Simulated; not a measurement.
# A two-dimensional sheet of ZnSe of the honeycomb type: a line through an energy map, part 2 of 2

One line of a two-coordinate grid on a two-dimensional sheet of ZnSe of the honeycomb type (2 atoms in the cell): buckling: height of Zn1 above Se2 is varied, at lattice constant a of the sheet (both vectors scaled alike) = 3.811 Å.

DFT PBE+D3(BJ), scalar-relativistic, plane waves, PAW. Earlier steps stand in the parts before.

### Step 5. Grid point (3.811 Å, 0.429 Å)

File input.yaml:

```yaml
crystal:
  lattice:
    - [3.811, 0.0, 0.0]
    - [-1.9055, 3.3004228138, 0.0]
    - [0.0, 0.0, 28.0]
  atoms:
    - { symbol: Zn, position: [0.3333333333, 0.6666666667, 0.5076607143] }
    - { symbol: Se, position: [0.6666666667, 0.3333333333, 0.4923392857] }
  periodic: [true, true, false]
basis:
  ecutwfc: 420
kpoints:
  mp_grid: { grid: [9, 9, 1] }
hamiltonian:
  xc: pbe
  dispersion: d3bj
scf:
  occupations: { method: gaussian, width: 0.02 }
output:
  forces: true
  stress: true
  eigenvalues: true
```

The run is started by

```console
dft run input.yaml --threads 1 --pin off --max-ram 3072MiB --backend cpu --events-out ev --progress --plain --runs-dir out
```

Log (excerpt; [...] marks lines left out):

```text
[...]
SCF converged after 7 iterations
Free energy (F): -8789.052804 eV
[...]
E sigma→0 (E₀):  -8789.052804 eV
Fermi energy:    -4.023571 eV
[...]
--- Forces (eV/Å), atoms counted from 1 ---
  atom   1  Zn    -0.00000000    -0.00000000     0.39945873
  atom   2  Se    -0.00000000     0.00000000    -0.39947981
[...]
--- 2D stress c σ (N/m, compression-positive) ---
        6.086220       0.000000       0.000000
        0.000000       6.086220       0.000000
        0.000000       0.000000       0.000000
  P = ½ c Tr σ = 6.0862 N/m
--- Band table (eV; the first three rows and the last of 12) ---
  k-point 0: bands = ["-51.9636", "-51.9636", "-51.8970", "-51.8970", "-51.8828", "-18.5552", "-12.3099", "-12.3099", "-11.6796", "-11.6796", "-11.6437", "-7.8008", "-5.2480", "-5.2480", "-2.7993", "-1.0321 (-1.0326°)", "-0.1284", "0.1271"]
[...]
  ° read free of the cell's end (the report's vacuum.weakly_bound_levels)
```

It took 8.5 s on 1 thread of Arm Neoverse V1, shared host; peak memory 0.45 GiB.

This gives gap on the mesh 2.45 eV; ionisation potential 4.78 eV (top face), 5.71 eV (bottom face); electron affinity 2.33 eV (top face), 3.26 eV (bottom face).

### Step 6. Point (3.811 Å, 0.714 Å)

input.yaml: that of step 5 with these lines changed.

```diff
@@ -6,4 +6,4 @@
   atoms:
-    - { symbol: Zn, position: [0.3333333333, 0.6666666667, 0.5076607143] }
-    - { symbol: Se, position: [0.6666666667, 0.3333333333, 0.4923392857] }
+    - { symbol: Zn, position: [0.3333333333, 0.6666666667, 0.51275] }
+    - { symbol: Se, position: [0.6666666667, 0.3333333333, 0.48725] }
   periodic: [true, true, false]
```

The run is started by

```console
dft run input.yaml --threads 1 --pin off --max-ram 3072MiB --backend cpu --events-out ev --progress --plain --runs-dir out
```

Log (excerpt; [...] marks lines left out):

```text
Warning: RAYON_NUM_THREADS=1 ignored (pool sized by the plan → 1); use --threads N
[...]
Pseudopotentials: kind: paw
Pseudopotential: Zn, paw, valence charge 12, recommended cutoff 420 eV (normal), Zn.paw
Pseudopotential: Se, paw, valence charge 16, recommended cutoff 420 eV (normal), Se.paw
Functional definition: PBE
[...]
Crystal: 2 atoms, lattice volume = 352.182 Å³
Basis set: ecut = 420 eV, 6921 PW (Γ), exchange–correlation on 54×54×384 points (8 copies of the dense FFT grid, shifted against one another)
Bands: 18, of which v1, the nominal top of the filled ones, is band 14 counted from 1 (13 counted from 0)
Symmetry: 6 space group operations
Space group: P3m1 (ITA 156), of the structure as read, at distance tolerance 7.1e-5 Å
k-points: 12 of 81 (time reversal used)
[...]
SCF iter   1: F=—  HF=-8789.100316 eV  |F-HF|=—  |Δ(HF+E_count)|=         —  Δρ=7.12e-4  dr2=4.89e-3  ethr=1.77e-3  ⟨swp⟩=10.6  Hψ=1569  notcnv=0
[...]
SCF iter   7: F=-8789.100704 eV  HF=-8789.100704 eV  |F-HF|=1.35e-8  |Δ(HF+E_count)|=   7.41e-7  Δρ=2.50e-6  dr2=2.04e-8  ethr=3.57e-10  ⟨swp⟩=9.4  Hψ=1425  notcnv=0
[...]
SCF converged after 7 iterations
Free energy (F): -8789.100704 eV
[...]
E sigma→0 (E₀):  -8789.100704 eV
Fermi energy:    -3.853340 eV
[...]
--- Forces (eV/Å), atoms counted from 1 ---
  atom   1  Zn     0.00000000    -0.00000000    -0.18187575
  atom   2  Se     0.00000000     0.00000000     0.18189269
[...]
--- 2D stress c σ (N/m, compression-positive) ---
        3.619764       0.000000       0.000000
        0.000000       3.619764       0.000000
        0.000000       0.000000       0.000000
  P = ½ c Tr σ = 3.6198 N/m
--- Band table (eV; the first three rows and the last of 12) ---
  k-point 0: bands = ["-51.6567", "-51.6567", "-51.6336", "-51.6336", "-51.6294", "-18.0109", "-11.7546", "-11.7546", "-11.4063", "-11.3170", "-11.3170", "-7.7768", "-4.8683", "-4.8683", "-2.8385", "-1.1991 (-1.2001°)", "-0.4104", "0.3120"]
[...]
  ° read free of the cell's end (the report's vacuum.weakly_bound_levels)
```

Wall time 8.4 s (1 thread of Arm Neoverse V1, shared host); peak memory 0.45 GiB.

This gives gap on the mesh 2.03 eV; ionisation potential 4.11 eV (top face), 5.63 eV (bottom face); electron affinity 2.08 eV (top face), 3.60 eV (bottom face).

### Step 7. Point (3.811 Å, 0.857 Å)

input.yaml: that of step 6 with these lines changed.

```diff
@@ -6,4 +6,4 @@
   atoms:
-    - { symbol: Zn, position: [0.3333333333, 0.6666666667, 0.51275] }
-    - { symbol: Se, position: [0.6666666667, 0.3333333333, 0.48725] }
+    - { symbol: Zn, position: [0.3333333333, 0.6666666667, 0.5153035714] }
+    - { symbol: Se, position: [0.6666666667, 0.3333333333, 0.4846964286] }
   periodic: [true, true, false]
```

The run is started by

```console
dft run input.yaml --threads 1 --pin off --max-ram 3072MiB --backend cpu --events-out ev --progress --plain --runs-dir out
```

Log (excerpt; [...] marks lines left out):

```text
[...]
SCF converged after 8 iterations
Free energy (F): -8789.039080 eV
[...]
E sigma→0 (E₀):  -8789.039080 eV
Fermi energy:    -3.812399 eV
[...]
--- Forces (eV/Å), atoms counted from 1 ---
  atom   1  Zn    -0.00000000    -0.00000000    -0.69771850
  atom   2  Se     0.00000000     0.00000000     0.69780703
[...]
--- 2D stress c σ (N/m, compression-positive) ---
        2.406498       0.000000       0.000000
        0.000000       2.406498       0.000000
        0.000000       0.000000       0.000000
  P = ½ c Tr σ = 2.4065 N/m
--- Band table (eV; the first three rows and the last of 12) ---
  k-point 0: bands = ["-51.4808", "-51.4806", "-51.4806", "-51.4736", "-51.4736", "-17.6855", "-11.4691", "-11.4691", "-11.2582", "-11.1232", "-11.1232", "-7.7977", "-4.6366", "-4.6366", "-2.9884", "-1.1863 (-1.1893°)", "-0.5224", "0.2557"]
[...]
  ° read free of the cell's end (the report's vacuum.weakly_bound_levels)
```

It took 8.9 s on 1 thread of Arm Neoverse V1, shared host; peak memory 0.45 GiB.

From the log: gap on the mesh 1.65 eV; ionisation potential 3.74 eV (top face), 5.53 eV (bottom face); electron affinity 2.09 eV (top face), 3.88 eV (bottom face).

### Step 8. Point (3.811 Å, 1.000 Å)

input.yaml: that of step 7 with these lines changed.

```diff
@@ -6,4 +6,4 @@
   atoms:
-    - { symbol: Zn, position: [0.3333333333, 0.6666666667, 0.5153035714] }
-    - { symbol: Se, position: [0.6666666667, 0.3333333333, 0.4846964286] }
+    - { symbol: Zn, position: [0.3333333333, 0.6666666667, 0.5178571429] }
+    - { symbol: Se, position: [0.6666666667, 0.3333333333, 0.4821428571] }
   periodic: [true, true, false]
```

The run is started by

```console
dft run input.yaml --threads 1 --pin off --max-ram 3072MiB --backend cpu --events-out ev --progress --plain --runs-dir out
```

Log (excerpt; [...] marks lines left out):

```text
Warning: RAYON_NUM_THREADS=1 ignored (pool sized by the plan → 1); use --threads N
[...]
Pseudopotentials: kind: paw
Pseudopotential: Zn, paw, valence charge 12, recommended cutoff 420 eV (normal), Zn.paw
Pseudopotential: Se, paw, valence charge 16, recommended cutoff 420 eV (normal), Se.paw
Functional definition: PBE
[...]
Crystal: 2 atoms, lattice volume = 352.182 Å³
Basis set: ecut = 420 eV, 6921 PW (Γ), exchange–correlation on 54×54×384 points (8 copies of the dense FFT grid, shifted against one another)
Bands: 18, of which v1, the nominal top of the filled ones, is band 14 counted from 1 (13 counted from 0)
Symmetry: 6 space group operations
Space group: P3m1 (ITA 156), of the structure as read, at distance tolerance 7.1e-5 Å
k-points: 12 of 81 (time reversal used)
[...]
SCF iter   1: F=—  HF=-8788.897232 eV  |F-HF|=—  |Δ(HF+E_count)|=         —  Δρ=5.36e-4  dr2=2.67e-3  ethr=1.77e-3  ⟨swp⟩=10.4  Hψ=1523  notcnv=0
[...]
SCF iter   8: F=-8788.897631 eV  HF=-8788.897631 eV  |F-HF|=2.38e-8  |Δ(HF+E_count)|=   7.12e-8  Δρ=1.91e-6  dr2=1.34e-8  ethr=3.57e-10  ⟨swp⟩=7.8  Hψ=1318  notcnv=0
[...]
SCF converged after 8 iterations
Free energy (F): -8788.897631 eV
[...]
E sigma→0 (E₀):  -8788.897631 eV
Fermi energy:    -3.796949 eV
[...]
--- Forces (eV/Å), atoms counted from 1 ---
  atom   1  Zn    -0.00000000    -0.00000000    -1.28742114
  atom   2  Se     0.00000000     0.00000000     1.28741718
[...]
--- 2D stress c σ (N/m, compression-positive) ---
        1.352990       0.000000       0.000000
        0.000000       1.352990       0.000000
        0.000000       0.000000       0.000000
  P = ½ c Tr σ = 1.3530 N/m
--- Band table (eV; the first three rows and the last of 12) ---
  k-point 0: bands = ["-51.3323", "-51.3227", "-51.3227", "-51.2923", "-51.2923", "-17.3482", "-11.2157", "-11.2157", "-11.1122", "-10.9491", "-10.9491", "-7.8398", "-4.3884", "-4.3884", "-3.2058", "-1.1802 (-1.1897°)", "-0.5749", "0.1919"]
[...]
  ° read free of the cell's end (the report's vacuum.weakly_bound_levels)
```

Run time: 8.7 s. Hardware: 1 thread of Arm Neoverse V1, shared host; peak memory 0.45 GiB.

From the log: gap on the mesh 1.18 eV; ionisation potential 3.37 eV (top face), 5.41 eV (bottom face); electron affinity 2.18 eV (top face), 4.23 eV (bottom face).

### Step 9. The line in numbers

This closing draws on all 2 parts.

| buckling: height of Zn1 above Se2 (Å) | step | energy (meV/atom) | slope (meV/atom per Å) | band gap on the k-mesh (eV) |
| --- | --- | --- | --- | --- |
| 0.000 | – | 88 | 0 | 2.59 |
| 0.143 | 3 | 78 | −126 | 2.57 |
| 0.286 | 4 | 54 | −204 | 2.53 |
| 0.429 | 5 | 24 | −200 | 2.45 |
| 0.571 | – | 1.6 | −100 | 2.29 |
| 0.714 | 6 | 0 | 91 | 2.03 |
| 0.857 | 7 | 31 | 349 | 1.65 |
| 1.000 | 8 | 102 | 644 | 1.18 |

Energies count from the lowest point of the line. Rows without a step come from runs not printed here or follow by symmetry. Slopes come from the forces (and the stress, where the cell changes), not from differences of energies.

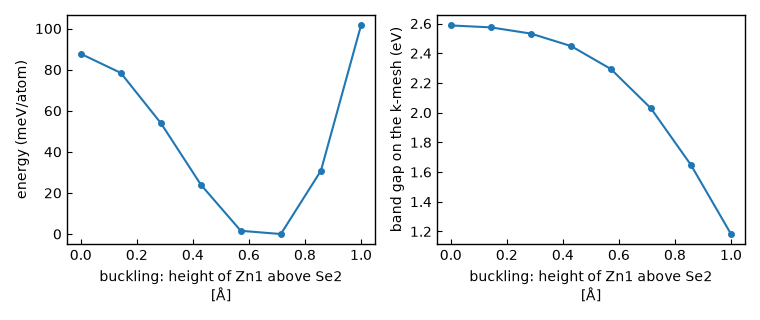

Energy and band gap on the k-mesh along the line.

What this shows: Along the line the energy is lowest at 0.714 Å. A fit to energies and slopes at the lowest point and its two neighbours puts the minimum at 0.6532 Å, with a curvature of about 1400 meV/atom per Å². The highest point computed, at 1.000 Å, lies 102 meV/atom above the lowest. This is one cut through a surface in two coordinates; the map's lowest point lies off it.

These are semilocal Kohn-Sham gaps, which aren't the measured quantity. Such gaps usually fall short of the measured ones.
